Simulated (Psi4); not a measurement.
## Geometry relaxation, with input and output: CH3AlO (part 1 of 3)

The run: geometry relaxation of CH3AlO, SMILES [CH3][Al]=[O]. Method and program: PBE0/def2-TZVPD, RKS (Psi4 1.11).

The geometry comes from this level: PBE0-D4/def2-TZVP.

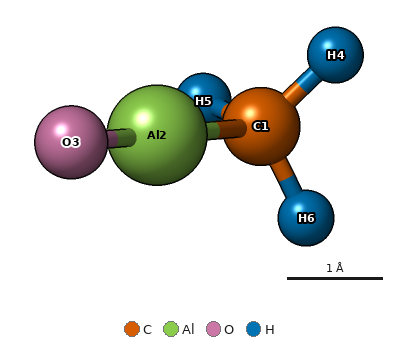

Figure 1. The starting structure (ball-and-stick view, seen at a tilt; atoms are numbered from 1 in the order of the input). Sticks mark near contacts. Bond lengths as drawn: Al–C 1.93 Å, Al–O 1.60 Å and C–H 1.09 Å.

**The input (calc.inp)**
```
memory 1600 mb

molecule {
  0 1
  C     -0.412500     0.498200    -0.315400
  Al     0.696700    -0.841400     0.532500
  O      1.611700    -1.946300     1.232100
  H      0.065200     1.479100    -0.263900
  H     -1.383600     0.560900     0.180800
  H     -0.577400     0.249400    -1.366100
  symmetry c1
}

set globals {
  basis     def2-TZVPD
  reference rks
}

result, w = opt('pbe0', return_wfn=True)
```

Hardware: 1 thread of Intel Xeon @ 2.50GHz (Skylake/Cascade Lake), 160 GiB of memory available, shared host.

Run as:
```bash
psi4 calc.inp calc.out -n 1
```

**Output**
```
Psi4 1.11 release

gradient() will perform analytic gradient computation.

   => Loading Basis Set <=

    Name: DEF2-TZVPD
    Role: ORBITAL
    Keyword: BASIS

         ---------------------------------------------------------
                                   SCF
                              RKS Reference
                        1 Threads,   1525 MiB Core
         ---------------------------------------------------------

  ==> Geometry <==

    Molecular point group: c1
    Full point group: C1

    Geometry (in Angstrom), charge = 0, multiplicity = 1:

       Center              X                  Y                   Z               Mass
    ------------   -----------------  -----------------  -----------------  -----------------
         C           -1.062783685352     1.283501906255    -0.812463779301    12.000000000000
         AL           0.046416314648    -0.056098093745     0.035436220699    26.981538530000
         O            0.961416314648    -1.160998093745     0.735036220699    15.994914619570
         H           -0.585083685352     2.264401906255    -0.760963779301     1.007825032230
         H           -2.033883685352     1.346201906255    -0.316263779301     1.007825032230
         H           -1.227683685352     1.034701906255    -1.863163779301     1.007825032230

  Running in c1 symmetry.

  Rotational constants: A =      5.32716  B =      0.16349  C =      0.16349 [cm^-1]
  Rotational constants: A = 159704.10692  B =   4901.19186  C =   4901.18982 [MHz]
  Nuclear repulsion =   83.909553177892164

  Charge       = 0
  Multiplicity = 1
  Electrons    = 30
  Nalpha       = 15
  Nbeta        = 15

  ==> Algorithm <==

  SCF Algorithm Type is DF.
  DIIS enabled.
  MOM disabled.
  Fractional occupation disabled.
  Guess Type is SAD.
  Energy threshold   = 1.00e-08
  Density threshold  = 1.00e-08
  Integral threshold = 1.00e-12

  ==> Primary Basis <==

  Basis Set: DEF2-TZVPD
    Blend: DEF2-TZVPD
    Number of shells: 57
    Number of basis functions: 147
    Number of Cartesian functions: 165
    Spherical Harmonics?: true
    Max angular momentum: 3

  ==> DFT Potential <==

   => LibXC <=

    Version 7.1.2

   => Composite Functional: PBE0 <=

    PBE0 Hyb-GGA Exchange-Correlation Functional

    Deriv               =              1
    GGA                 =           TRUE
    Meta                =          FALSE

    Exchange Hybrid     =           TRUE
    MP2 Hybrid          =          FALSE

   => Exchange Functionals <=

    0.7500   Perdew, Burke & Ernzerhof

   => Exact (HF) Exchange <=

    0.2500               HF

   => Correlation Functionals <=

    1.0000   Perdew, Burke & Ernzerhof

   => LibXC Density Thresholds  <==

    XC_HYB_GGA_XC_PBEH:  1.00E-15

   => Molecular Quadrature <=

    Radial Scheme          =       TREUTLER
    Pruning Scheme         =           NONE
    Nuclear Scheme         =       TREUTLER

    Blocking Scheme        =         OCTREE
    BS radius alpha        =              1
    Pruning alpha          =              1
    Radial Points          =             75
    Spherical Points       =            302
    Total Points           =         131444
    Total Blocks           =           1052
    Max Points             =            256
    Max Functions          =            145
    Weights Tolerance      =       1.00E-15

   => Loading Basis Set <=

    Name: (DEF2-TZVPD AUX)
    Role: JKFIT
    Keyword: DF_BASIS_SCF

  ==> Integral Setup <==

  DFHelper Memory: AOs need 0.058 GiB; user supplied 0.668 GiB.
  SCF_SUBTYPE=INCORE selected. In-core MEM_DF algorithm will be used.
  Using in-core AOs.

  ==> MemDFJK: Density-Fitted J/K Matrices <==

    J tasked:                   Yes
    K tasked:                   Yes
    wK tasked:                   No
    Memory [MiB]:               683
    Algorithm:                 Core
    Schwarz Cutoff:           1E-12
    Mask sparsity (%):       1.8418
    Fitting Condition:        1E-10

   => Auxiliary Basis Set <=

  Basis Set: (DEF2-TZVPD AUX)
    Blend: DEF2-UNIVERSAL-JKFIT
    Number of shells: 106
    Number of basis functions: 334
    Number of Cartesian functions: 397
    Spherical Harmonics?: true
    Max angular momentum: 4

  Cached 100.0% of DFT collocation blocks in 0.450 [GiB].

  Minimum eigenvalue in the overlap matrix is 3.4478087117E-05.
  Reciprocal condition number of the overlap matrix is 3.7354745343E-06.
    Using symmetric orthogonalization.

  ==> Pre-Iterations <==

  SCF Guess: Superposition of Atomic Densities via on-the-fly atomic UHF (no occupation information).

   -------------------------
    Irrep   Nso     Nmo
   -------------------------
     A        147     147
   -------------------------
    Total     147     147
   -------------------------

  ==> Iterations <==

                           Total Energy        Delta E     RMS |[F,P]|

   @DF-RKS iter SAD:  -356.49177271283770   -3.56492e+02   0.00000e+00
   @DF-RKS iter   1:  -356.75304147587798   -2.61269e-01   8.11015e-03 ADIIS/DIIS
   @DF-RKS iter   2:  -351.62022878031974    5.13281e+00   1.66868e-02 ADIIS/DIIS
   @DF-RKS iter   3:  -356.99498696701835   -5.37476e+00   5.51223e-03 ADIIS/DIIS
   @DF-RKS iter   4:  -357.34298424841762   -3.47997e-01   1.44956e-03 ADIIS/DIIS
   @DF-RKS iter   5:  -357.36885886242828   -2.58746e-02   2.33808e-04 ADIIS/DIIS
   @DF-RKS iter   6:  -357.36914293344495   -2.84071e-04   9.60400e-05 DIIS
   @DF-RKS iter   7:  -357.36920724099497   -6.43076e-05   3.85789e-05 DIIS
   @DF-RKS iter   8:  -357.36921759586937   -1.03549e-05   1.88800e-05 DIIS
   @DF-RKS iter   9:  -357.36922091206611   -3.31620e-06   2.71645e-06 DIIS
   @DF-RKS iter  10:  -357.36922098551133   -7.34452e-08   3.89022e-07 DIIS
   @DF-RKS iter  11:  -357.36922098708266   -1.57132e-09   3.83096e-08 DIIS
   @DF-RKS iter  12:  -357.36922098709795   -1.52909e-11   1.01299e-08 DIIS
   @DF-RKS iter  13:  -357.36922098709908   -1.13687e-12   1.48898e-09 DIIS
  Energy and wave function converged.

  ==> Post-Iterations <==

   Electrons on quadrature grid:
      Ntotal   =   29.9999980302 ; deviation = -1.970e-06

    Orbital Energies [Eh]
    ---------------------

    Doubly Occupied:

       1A    -56.143546     2A    -19.127521     3A    -10.249212
       4A     -4.180470     5A     -2.712817     6A     -2.712817
       7A     -2.703488     8A     -0.868117     9A     -0.747835
      10A     -0.455451    11A     -0.455429    12A     -0.395199
      13A     -0.298625    14A     -0.267097    15A     -0.267097

    Virtual:

      16A     -0.061104    17A     -0.017047    18A     -0.017046
      19A      0.023116    20A      0.051798    21A      0.051803
      22A      0.054388    23A      0.065204    24A      0.065206
      25A      0.086035    26A      0.117662    27A      0.117665
      28A      0.126084    29A      0.144346    30A      0.144354
      31A      0.192968    32A      0.192973    33A      0.194256
      34A      0.225149    35A      0.227020    36A      0.227030
      37A      0.236113    38A      0.236114    39A      0.243239
      40A      0.251578    41A      0.274300    42A      0.274304
      43A      0.274865    44A      0.304741    45A      0.304764
      46A      0.314280    47A      0.338502    48A      0.360633
      49A      0.360640    50A      0.375819    51A      0.405187
      52A      0.405193    53A      0.460370    54A      0.460376
      55A      0.487947    56A      0.487950    57A      0.499600
      58A      0.510539    59A      0.555194    60A      0.555199
      61A      0.606096    62A      0.650975    63A      0.650985
      64A      0.658389    65A      0.690459    66A      0.692962
      67A      0.692981    68A      0.728626    69A      0.766966
      70A      0.776699    71A      0.776704    72A      0.812069
      73A      0.812073    74A      0.813069    75A      0.916238
      76A      0.916243    77A      0.943435    78A      0.943447
      79A      0.956620    80A      1.001851    81A      1.033352
      82A      1.033358    83A      1.094687    84A      1.094702
      85A      1.104113    86A      1.276045    87A      1.276067
      88A      1.282205    89A      1.502067    90A      1.581561
      91A      1.735778    92A      1.735799    93A      1.767363
      94A      1.862071    95A      1.862073    96A      1.958507
      97A      1.958509    98A      1.970333    99A      2.083017
     100A      2.083025   101A      2.119719   102A      2.228773
     103A      2.228827   104A      2.292095   105A      2.390154
     106A      2.468192   107A      2.468246   108A      2.568986
     109A      2.569058   110A      2.651941   111A      2.651979
     112A      2.874364   113A      3.063412   114A      3.063440
     115A      3.116836   116A      3.174812   117A      3.174817
     118A      3.213346   119A      3.316967   120A      3.339399
     121A      3.339435   122A      3.346902   123A      3.567331
     124A      3.625620   125A      3.625637   126A      4.044500
     127A      4.329035   128A      4.329050   129A      4.506504
     130A      5.238618   131A      5.239009   132A      5.284276
     133A      5.284280   134A      5.356241   135A      5.356242
     136A      5.509777   137A      6.512956   138A      6.513088
     139A      6.763498   140A      6.763504   141A      6.933409
     142A      7.844447   143A      9.462860   144A      9.462862
     145A     10.403434   146A     22.407781   147A     43.955149

    Final Occupation by Irrep:
              A
    DOCC [    15 ]
    NA   [    15 ]
    NB   [    15 ]

  @DF-RKS Final Energy:  -357.36922098709908

   => Energetics <=

    Nuclear Repulsion Energy =             83.9095531778921639
    One-Electron Energy =                -661.3175924108179515
    Two-Electron Energy =                 245.4512980728804337
    DFT Exchange-Correlation Energy =     -25.4124798270537049
    Empirical Dispersion Energy =           0.0000000000000000
    VV10 Nonlocal Energy =                  0.0000000000000000
    Total Energy =                       -357.3692209870990837

Computation Completed

Properties will be evaluated at   0.000000,   0.000000,   0.000000 [a0]

Properties computed using the SCF density matrix

 Multipole Moments:

 ------------------------------------------------------------------------------------
     Multipole            Electronic (a.u.)      Nuclear  (a.u.)        Total (a.u.)
 ------------------------------------------------------------------------------------

 L = 1.  Multiply by 2.5417464519 to convert [e a0] to [Debye]
 Dipole X            :          2.2997442           -3.6445458           -1.3448016
 Dipole Y            :         -2.7774269            4.4012802            1.6238533
 Dipole Z            :          1.7576431           -2.7858595           -1.0282164
 Magnitude           :                                                    2.3457663

 ------------------------------------------------------------------------------------

	total time  =         10 seconds =       0.17 minutes

         ------------------------------------------------------------
                                   SCF GRAD
         ------------------------------------------------------------

  ==> Geometry <==

    Molecular point group: c1
    Full point group: C1

    Geometry (in Angstrom), charge = 0, multiplicity = 1:

       Center              X                  Y                   Z               Mass
    ------------   -----------------  -----------------  -----------------  -----------------
         C           -1.062783685352     1.283501906255    -0.812463779301    12.000000000000
         AL           0.046416314648    -0.056098093745     0.035436220699    26.981538530000
         O            0.961416314648    -1.160998093745     0.735036220699    15.994914619570
         H           -0.585083685352     2.264401906255    -0.760963779301     1.007825032230
         H           -2.033883685352     1.346201906255    -0.316263779301     1.007825032230
         H           -1.227683685352     1.034701906255    -1.863163779301     1.007825032230

  Nuclear repulsion =   83.909553177892164

  ==> Basis Set <==

  Basis Set: DEF2-TZVPD
    Blend: DEF2-TZVPD
    Number of shells: 57
    Number of basis functions: 147
    Number of Cartesian functions: 165
    Spherical Harmonics?: true
    Max angular momentum: 3

  ==> DFJKGrad: Density-Fitted SCF Gradients <==

    Gradient:                    1
    J tasked:                  Yes
    K tasked:                  Yes
    wK tasked:                  No
    Integrals threads:           1
    Memory [MiB]:             1144
    Schwarz Cutoff:          1E-12
    Fitting Condition:       1E-10

   => Auxiliary Basis Set <=

  Basis Set: (DEF2-TZVPD AUX)
    Blend: DEF2-UNIVERSAL-JKFIT
    Number of shells: 106
    Number of basis functions: 334
    Number of Cartesian functions: 397
    Spherical Harmonics?: true
    Max angular momentum: 4

  ==> DFT Potential <==

   => LibXC <=

    Version 7.1.2

   => Composite Functional: PBE0 <=

    PBE0 Hyb-GGA Exchange-Correlation Functional

    Deriv               =              1
    GGA                 =           TRUE
    Meta                =          FALSE

    Exchange Hybrid     =           TRUE
    MP2 Hybrid          =          FALSE

   => Exchange Functionals <=

    0.7500   Perdew, Burke & Ernzerhof

   => Exact (HF) Exchange <=

    0.2500               HF

   => Correlation Functionals <=

    1.0000   Perdew, Burke & Ernzerhof

   => LibXC Density Thresholds  <==

    XC_HYB_GGA_XC_PBEH:  1.00E-15

   => Molecular Quadrature <=

    Radial Scheme          =       TREUTLER
    Pruning Scheme         =           NONE
    Nuclear Scheme         =       TREUTLER

    Blocking Scheme        =         OCTREE
    BS radius alpha        =              1
    Pruning alpha          =              1
    Radial Points          =             75
    Spherical Points       =            302
    Total Points           =         131444
    Total Blocks           =           1052
    Max Points             =            256
    Max Functions          =            145
    Weights Tolerance      =       1.00E-15

  -Total Gradient:
     Atom            X                  Y                   Z
    ------   -----------------  -----------------  -----------------
       1        0.000238414559    -0.000224794112     0.000134745882
       2        0.000336574472    -0.000411249961     0.000254693107
       3       -0.000495309456     0.000600142733    -0.000377319751
       4        0.000006163856     0.000049715893    -0.000001434662
       5       -0.000088091395     0.000017492966     0.000031419504
       6       -0.000021391171    -0.000004218281    -0.000060271455

	total time  =          3 seconds =       0.05 minutes

    			-----------------------------------------

    			 OPTKING 3.0: for geometry optimizations

    			        with contributions from

    			-----------------------------------------

	                            ===> Fragment 1 <==

	 Z (Atomic Numbers)          Masses                          Geom
	       6.000000            12.000000         -2.00837010  2.42546708 -1.53533403
	      13.000000            26.981539          0.08771412 -0.10601003  0.06696475
	       8.000000            15.994915          1.81681353 -2.19396843  1.38901715
	       1.000000             1.007825         -1.10564793  4.27909944 -1.43801313
	       1.000000             1.007825         -3.84348314  2.54395291 -0.59765193
	       1.000000             1.007825         -2.31998593  1.95530322 -3.52086927

	 - Coordinate -           - BOHR/RAD -       - ANG/DEG -
	 R(1,2)           =         3.656406           1.934887
	 R(1,4)           =         2.064057           1.092252
	 R(1,5)           =         2.064201           1.092328
	 R(1,6)           =         2.064100           1.092275
	 R(2,3)           =         3.016153           1.596079
	 L(1,2,3)         =         3.141457         179.992230
	 l(1,2,3)         =         3.141593         180.000000
	 B(2,1,4)         =         1.928770         110.510399
	 B(2,1,5)         =         1.928707         110.506793
	 B(2,1,6)         =         1.928773         110.510567
	 B(4,1,5)         =         1.892147         108.412026
	 B(4,1,6)         =         1.892246         108.417717
	 B(5,1,6)         =         1.892127         108.410869

	        --- Internal Coordinate Step in ANG or DEG, aJ/ANG or AJ/DEG ---
	-------------------------------------------------------------------------------
	           Coordinate      Previous         Force          Change          New
	           ----------      --------        ------          ------        ------
	               R(1,2)       1.93489        0.00216        0.00078       1.93566
	               R(1,4)       1.09225       -0.00037       -0.00007       1.09218
	               R(1,5)       1.09233       -0.00075       -0.00014       1.09219
	               R(1,6)       1.09227       -0.00049       -0.00009       1.09218
	               R(2,3)       1.59608        0.00707        0.00087       1.59695
	             L(1,2,3)     179.99223        0.00000        0.00174     179.99397
	             l(1,2,3)     180.00000        0.00000        0.00008     180.00008
	             B(2,1,4)     110.51040       -0.00000       -0.00400     110.50640
	             B(2,1,5)     110.50679       -0.00000       -0.00303     110.50376
	             B(2,1,6)     110.51057       -0.00000       -0.00335     110.50722
	             B(4,1,5)     108.41203        0.00000        0.00492     108.41694
	             B(4,1,6)     108.41772        0.00000        0.00099     108.41871
	             B(5,1,6)     108.41087        0.00000        0.00486     108.41573
	-------------------------------------------------------------------------------

	                                 ==> Convergence Check <==

	Measures of convergence in internal coordinates in au.

	Criteria marked as inactive (o), active & met (*), and active & unmet ( ).
```

The Psi4 run behind this (6 atoms in its input) needed 26 s on one thread of Intel Xeon Platinum 8259CL (Skylake/Cascade Lake). The machine was shared with other jobs.
